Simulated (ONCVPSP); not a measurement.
# An ONCV potential for copper, from input to tests

Task: generate the file, and judge it by its errors in other configurations, its logarithmic derivatives, its ghosts and its cutoff.

Method: ONCVPSP 4.0.1, PBEsol, scalar-relativistic.

**1. The atom and the settings**

Typed settings, in words:

```json
{
  "element": "copper (Cu, Z = 29)",
  "type": "optimised norm-conserving Vanderbilt (ONCV)",
  "frozen core": "[Ne]",
  "valence charge": "19",
  "reference configuration": "3s2 3p6 3d10 4s1",
  "partial waves": "3s+4s: rc 1.00 bohr, ncon 4, nbas 8, qcut 16 1/bohr, 2 projectors; 3p: rc 0.75 bohr, ncon 4, nbas 8, qcut 11.4 1/bohr, 3 projectors, debl 1.4 Ha; 3d: rc 0.85 bohr, ncon 4, nbas 9, qcut 21 1/bohr, 3 projectors, debl 3.4 Ha",
  "local potential": "polynomial inside 0.55 bohr (lpopt 5, dvloc0 0 Ha)",
  "core correction": "not asked for"
}
```

An earlier all-electron run gives the scale for the radii.

All-electron outer shells of the reference configuration (PBEsol, scalar-relativistic, ld1.x):

| shell | level (eV) | outermost node (bohr) | outermost maximum (bohr) |
| --- | --- | --- | --- |
| 2p | -916.42 | – | 0.16 |
| 3s | -114.40 | 0.29 | 0.61 |
| 3p | -72.00 | 0.26 | 0.62 |
| 3d | -5.06 | – | 0.60 |
| 4s | -4.61 | 0.89 | 2.27 |
| 4p | -0.64 | 0.98 | 3.56 |

**2. Generating the potential**

Contents of Cu.dat:

```
# ATOM AND REFERENCE CONFIGURATION
# atsym  z   nc   nv     iexc    psfile
  Cu 29.00    3    4  -116133      upf
#
#   n    l    f
    1    0    2.00
    2    0    2.00
    2    1    6.00
    3    0    2.00
    3    1    6.00
    3    2   10.00
    4    0    1.00
#
# PSEUDOPOTENTIAL AND OPTIMIZATION
# lmax
    2
#
#   l,   rc,      ep,       ncon, nbas, qcut
    0    1.00    0.00    4    8   16.00
    1    0.75    0.00    4    8   11.40
    2    0.85    0.00    4    9   21.00
#
# LOCAL POTENTIAL
# lloc, lpopt,  rc(5),   dvloc0
    4    5    0.55    0.00
#
# VANDERBILT-KLEINMAN-BYLANDER PROJECTORs
# l, nproj, debl
    0    2    0.40
    1    3    1.40
    2    3    3.40
#
# MODEL CORE CHARGE
# icmod, fcfact, rcfact
    0    0.00    0.00
#
# LOG DERIVATIVE ANALYSIS
# epsh1, epsh2, depsh
   -6.00    5.00    0.04
#
# OUTPUT GRID
# rlmax, drl
    6.00    0.01
#
# TEST CONFIGURATIONS
# ncnf
    4
# nvcnf
#   n    l    f
    4
    3    0    2.00
    3    1    6.00
    3    2   10.00
    4    0    0.00
#
    4
    3    0    2.00
    3    1    6.00
    3    2    9.00
    4    0    0.00
#
    4
    3    0    2.00
    3    1    6.00
    3    2    8.00
    4    0    0.00
#
    4
    3    0    2.00
    3    1    6.00
    3    2   10.00
    4    0    0.50
#
```

On the command line:

```sh
$ oncvpsp.x < Cu.dat > Cu.out
```

What the program wrote to Cu.out (without the consistency checks and plot data):

```text
ONCVPSP  (Optimized Norm-Conservinng Vanderbilt PSeudopotential)
scalar-relativistic version 4.0.1

#   n    l    f        energy (Ha)
    1    0    2.00    -3.2497347E+02
    2    0    2.00    -3.9007500E+01
    2    1    6.00    -3.3677990E+01
    3    0    2.00    -4.2042910E+00
    3    1    6.00    -2.6459231E+00
    3    2   10.00    -1.8594224E-01
    4    0    1.00    -1.6936025E-01

Reference configufation results
  iterations    41
  all-electron total energy (Ha)   -1.65349048D+03

Begin loop to  construct optimized pseudo wave functions
and semi-local pseudopoentials for all angular momenta

Calculating optimized projector #   1

 for l=   0

    Fraction of norm inside rc  0.863094
    Optimizing pswf for qcut=  16.00 a_B^-1,  ecut= 127.94 Ha
    Residual kinetic energy error=  2.92D-08 Ha

    Energy error per electron        Cutoff
         Ha          eV             Ha
         0.01000     0.27211       57.44
         0.00100     0.02721       73.59
         0.00010     0.00272       87.39
         0.00001     0.00027       99.25

Calculating optimized projector #   2

 for l=   0

    Fraction of norm inside rc  0.022817
    Optimizing pswf for qcut=  16.00 a_B^-1,  ecut= 127.94 Ha
    Residual kinetic energy error=  1.05D-09 Ha

    Energy error per electron        Cutoff
         Ha          eV             Ha
         0.01000     0.27211       36.04
         0.00100     0.02721       57.31
         0.00010     0.00272       74.40
         0.00001     0.00027       88.92

WARNING wellstate: negative energy specified for n= 4 l=  1
WARNING scattering state with energy  0.25000000
WARNING will be used for the first projector

   Wellstate for l =  1  n =  4
     eigenvalue =   0.2500
     asymptotic potential =   0.7500
     half-point radius =  3.6197

   Wellstate for l =  1  n =  5
     eigenvalue =   1.6500
     asymptotic potential =   2.1500
     half-point radius =  3.2757

Calculating optimized projector #   1

 for l=   1

    Fraction of norm inside rc  0.560681
    Optimizing pswf for qcut=  11.41 a_B^-1,  ecut=  65.09 Ha
    Residual kinetic energy error=  9.28D-04 Ha

    Energy error per electron        Cutoff
         Ha          eV             Ha
         0.01000     0.27211       33.52
         0.00100     0.02721       63.29
         0.00010     0.00272      315.36
         0.00001     0.00027      377.65

Calculating optimized projector #   2

 for l=   1

    Fraction of norm inside rc  0.030125
    Optimizing pswf for qcut=  11.41 a_B^-1,  ecut=  65.09 Ha
    Residual kinetic energy error=  7.46D-05 Ha

    Energy error per electron        Cutoff
         Ha          eV             Ha
         0.01000     0.27211       24.62
         0.00100     0.02721       34.24
         0.00010     0.00272       58.67
         0.00001     0.00027      200.26

Calculating optimized projector #   3

 for l=   1

    Fraction of norm inside rc  0.030016
    Optimizing pswf for qcut=  11.41 a_B^-1,  ecut=  65.09 Ha
    Residual kinetic energy error=  9.85D-05 Ha

    Energy error per electron        Cutoff
         Ha          eV             Ha
         0.01000     0.27211       26.19
         0.00100     0.02721       35.78
         0.00010     0.00272       64.63
         0.00001     0.00027      192.21

   Wellstate for l =  2  n =  5
     eigenvalue =   3.2141
     asymptotic potential =   3.7141
     half-point radius =  2.7257

   Wellstate for l =  2  n =  6
     eigenvalue =   6.6141
     asymptotic potential =   7.1141
     half-point radius =  2.5057

Calculating optimized projector #   1

 for l=   2

    Fraction of norm inside rc  0.491249
    Optimizing pswf for qcut=  21.01 a_B^-1,  ecut= 220.69 Ha
    Residual kinetic energy error=  2.06D-05 Ha

    Energy error per electron        Cutoff
         Ha          eV             Ha
         0.01000     0.27211      120.73
         0.00100     0.02721      149.54
         0.00010     0.00272      174.25
         0.00001     0.00027      789.89

Calculating optimized projector #   2

 for l=   2

    Fraction of norm inside rc  0.056913
    Optimizing pswf for qcut=  21.01 a_B^-1,  ecut= 220.69 Ha
    Residual kinetic energy error=  4.18D-08 Ha

    Energy error per electron        Cutoff
         Ha          eV             Ha
         0.01000     0.27211      106.85
         0.00100     0.02721      138.43
         0.00010     0.00272      164.56
         0.00001     0.00027      185.48

Calculating optimized projector #   3

 for l=   2

    Fraction of norm inside rc  0.038046
    Optimizing pswf for qcut=  21.01 a_B^-1,  ecut= 220.69 Ha
    Residual kinetic energy error=  1.20D-07 Ha

    Energy error per electron        Cutoff
         Ha          eV             Ha
         0.01000     0.27211      112.70
         0.00100     0.02721      145.87
         0.00010     0.00272      171.33
         0.00001     0.00027      191.88

Construct Vanderbilt / Kleinmman-Bylander projectors

B matrix Hermiticity error, ll=   0
   1   2    4.3954E-04

  Orthonormal projector coefficients  3.8046E+01  3.9601E+00

B matrix Hermiticity error, ll=   1
   1   2    3.5394E-04
   1   3   -5.6194E-04
   2   3    4.9581E-05

  Orthonormal projector coefficients -6.2490E+02  2.0184E+01  3.4214E+00

B matrix Hermiticity error, ll=   2
   1   2   -4.1808E-04
   1   3    7.0906E-04
   2   3    1.7173E-04

  Orthonormal projector coefficients -2.1622E+01 -8.2940E+00 -1.3300E+00

Pseudoatom total energy -196.484176

Diagnostic tests using Vanderbilt-Kleinman-Bylander pseudopotentials
  1 or more projectors used as specified by nproj input data

   l    rcore       rmatch      e in        delta e   norm test  slope test

   0   1.0029254   1.0333764  -4.2042910  -0.0000074   1.0002286   1.0002369
   0   1.0029254   1.0333764  -0.1693602   0.0000087   1.0000972   1.0000817

   1   0.7526024   0.7754530  -2.6459231  -0.0000846   1.0002200   1.0003119
   1   0.7526024   0.7754530   0.2500000   0.0000399   1.0005296   1.0005296
   1   0.7526024   0.7754530   1.6500000   0.0000491   1.0006155   1.0006155

   2   0.8533421   0.8792514  -0.1859422  -0.0001840   1.0000896   0.9996893
   2   0.8533421   0.8792514   3.2140578  -0.0002324   1.0004365   1.0004365
   2   0.8533421   0.8792514   6.6140578   0.0001110   1.0005993   1.0005993

 Testing for bound ghosts
   n   l    E NL Schr. Eq   E Basis Diag.   E Cutoff

   1   0       -4.204298       -4.204252    261.63
   2   0       -0.169352        0.270070    261.63

       1                     -250.512436    696.29  WARNING - GHOST(-)
   2   1       -2.646008       -2.636836    696.29

   3   2       -0.186126       -0.132865    760.26

 Testing for highly-localized positive-energy ghosts
       l    <radius>/rc     E Basis Diag.   E Cutoff

       0        0.694544       22.397339    261.63  WARNING - GHOST(+)

Test configuration 0

   n   l     f        eae           eps        diff
   1   0  2.0000 -324.97347039
   2   0  2.0000  -39.00749990
   2   1  6.0000  -33.67798976
   3   0  2.0000   -4.20429104   -4.20429842   -7.38D-06
   3   1  6.0000   -2.64592314   -2.64600777   -8.46D-05
   3   2 10.0000   -0.18594224   -0.18612624   -1.84D-04
   4   0  1.0000   -0.16936025   -0.16935152    8.73D-06

    Total energies and differences
      AE_ref= -1.65349048D+03  AE_tst= -1.65349048D+03  dif=  0.00D+00
      PS_ref= -1.96484176D+02  PS_tst= -1.96484176D+02  dif=  2.56D-13
      PSP excitation error= -2.56D-13

Test configuration 1

   n   l     f        eae           eps        diff
   1   0  2.0000 -325.28907822
   2   0  2.0000  -39.31314948
   2   1  6.0000  -33.98450218
   3   0  2.0000   -4.51954537   -4.51934092    2.04D-04
   3   1  6.0000   -2.96243084   -2.96229460    1.36D-04
   3   2 10.0000   -0.50135177   -0.50160319   -2.51D-04

    Total energies and differences
      AE_ref= -1.65349048D+03  AE_tst= -1.65319260D+03  dif=  2.98D-01
      PS_ref= -1.96484176D+02  PS_tst= -1.96186336D+02  dif=  2.98D-01
      PSP excitation error=  3.75D-05

Test configuration 2

   n   l     f        eae           eps        diff
   1   0  2.0000 -325.91458699
   2   0  2.0000  -39.95090070
   2   1  6.0000  -34.62084051
   3   0  2.0000   -5.14282741   -5.14320082   -3.73D-04
   3   1  6.0000   -3.58067272   -3.58112297   -4.50D-04
   3   2  9.0000   -1.08797326   -1.08842597   -4.53D-04

    Total energies and differences
      AE_ref= -1.65349048D+03  AE_tst= -1.65240935D+03  dif=  1.08D+00
      PS_ref= -1.96484176D+02  PS_tst= -1.95402673D+02  dif=  1.08D+00
      PSP excitation error= -3.70D-04

Test configuration 3

psatom: WARNING lschvkbb convergence error n,l,iter=   3   2   3
ea(ii),et,emin,emax -1.861262E-01 -2.047389E-01 -2.047389E-01 -2.047389E-01
run_config: WARNING for fully non-local PS atom, stg. 1
 WARNING no output for configuration 4

Test configuration 4

psatom: WARNING lschvkbb convergence error n,l,iter=   3   2  29
ea(ii),et,emin,emax -2.490064E-01 -2.739071E-01 -2.739071E-01 -2.739071E-01
run_config: WARNING for fully non-local PS atom, stg. 1
 WARNING no output for configuration 5
```

Run time: 6.6 s. Hardware: 1 thread, shared host.

The projector energies used in the p channel were -2.646, 0.250, 1.650 Ha; the program set a typed value aside.

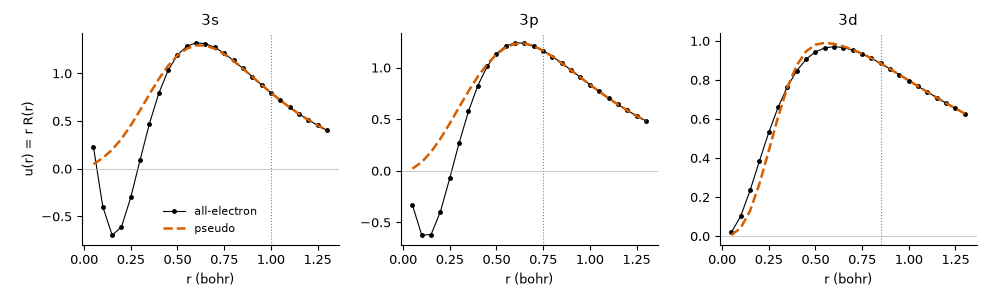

All-electron and pseudo partial waves (3s, 3p, 3d), with the matching radii dotted. The curves join 26 sampled radii, too few to resolve the innermost nodes.

**3. The configuration tests of the same run**

2 tests gave no usable energy difference (3s2 3p6 3d8 4s0; 3s2 3p6 3d10 4s0.5).

Excitation and ionisation energies from 3s2 3p6 3d10 4s1, with the error of the potential.

| valence configuration | charge | ΔE all-electron (eV) | error AE − PS (meV) |
| --- | --- | --- | --- |
| 3s2 3p6 3d10 4s0 | +1 | 8.106 | +1.0 |
| 3s2 3p6 3d9 4s0 | +2 | 29.419 | -10 |

**4. Logarithmic derivatives**

Taken from the files of the generation run. The phase is arctan(r·R′/R) of the radial function R, unwrapped, with energies in Ha. A pole is an energy at which the radial function vanishes at the test radius. The pseudo phase is shifted by a multiple of π to meet the all-electron one at the reference energy. Levels narrower than the energy grid can be missing from the poles. The last column is the largest difference on the grid between −0.5 and +0.5 Ha.

| channel | radius (bohr) | reference (Ha) | poles AE | poles PS | window around the reference with phases within 0.05 rad (Ha) | largest difference near zero (rad) |
| --- | --- | --- | --- | --- | --- | --- |
| s | 1.01 | -0.17 | -2.19 | -2.19 | the whole range | 0.000 |
| p | 0.76 | -2.65 | none | none | the whole range | 0.000 |
| d | 0.86 | -0.19 | 3.54 | 3.54 | the whole range | 0.000 |

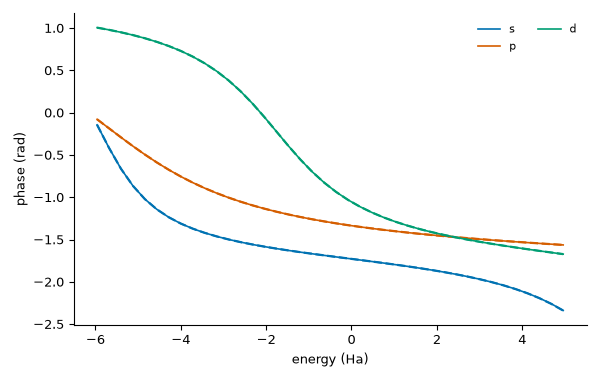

All-electron (solid) and pseudo (dashed) phases against energy.

**5. Convergence and ghost test**

Read off the output, the cutoffs (Ha) at which the residual kinetic energy of the hardest occupied pseudo-wave falls to 1 and 0.1 mHa per electron: 150 Ha and 315 Ha.

The program's own ghost test: GHOST(-) flagged for p at -6816.8 eV; GHOST(+) flagged for s at 609.5 eV.

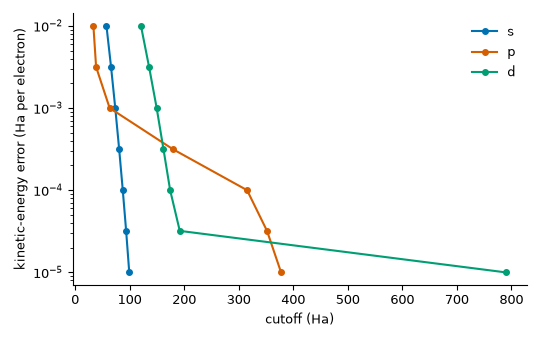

Convergence profile of the first projector's wave in each channel.

**6. What came out**

| quantity | value |
| --- | --- |
| cutoffs for 1 and 0.1 mHa per electron, occupied waves | 150 Ha and 315 Ha |
| bound ghosts | p at -6816.79 eV |
| GHOST(+) flags | s at 609 eV |
| largest test error (AE − PS) | -10 meV, for 3s2 3p6 3d9 4s0 (2 tests unsolved) |
| largest phase difference near zero energy, channels read | 0.000 rad |
| projector energies reset by the program | p: -2.646, 0.250, 1.650 Ha |

What this shows: It has a bound ghost (p), a state that the atom doesn't have, and that rules the file out. The worst unpolarised test, 3s2 3p6 3d9 4s0, is off by 10 meV on 29.4 eV; by total energies transferability rates as good where solved. Atomic tests can pass in spite of a ghost, since they solve only for the levels asked. Of the tests 2 gave no usable energy difference, which is a warning in itself. It counts as very hard, with 150 Ha needed at the looser tolerance. At the looser tolerance the 3d wave is the slowest; 3s needs 74 Ha. Near zero energy the phases of the channels with partial waves agree within 0.001 rad. The program also flags highly localised states, GHOST(+) (s). These are tests on the free atom; a crystal test is still owed.
